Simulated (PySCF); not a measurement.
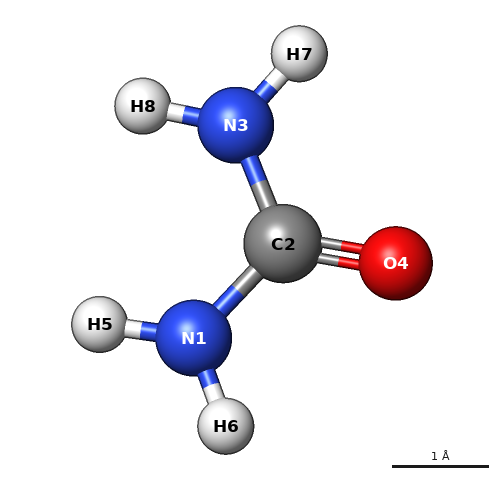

The view is orthographic, and the bar gives the scale. The computed structure is the end point of a PBE0-D3(BJ)/def2-SVP optimisation. No frequency run is at hand to confirm it as a minimum.

Write Cartesian coordinates in Å in the frame of the picture: x to the right, y up, z towards the viewer, origin at the mean of the atomic positions.

```xyz
8
CH4N2O
N   -0.43  -1.08   0.15
C    0.51  -0.09   0.07
N    0.01   1.16  -0.21
O    1.70  -0.30   0.24
H   -1.42  -0.94   0.02
H   -0.09  -2.01   0.36
H    0.68   1.91  -0.28
H   -0.96   1.36  -0.35
```

Timing: the PBE0-D3(BJ)/def2-SVP geometry optimisation behind this (8 atoms in its input) took 14 s of wall time on one thread (processor not recorded).
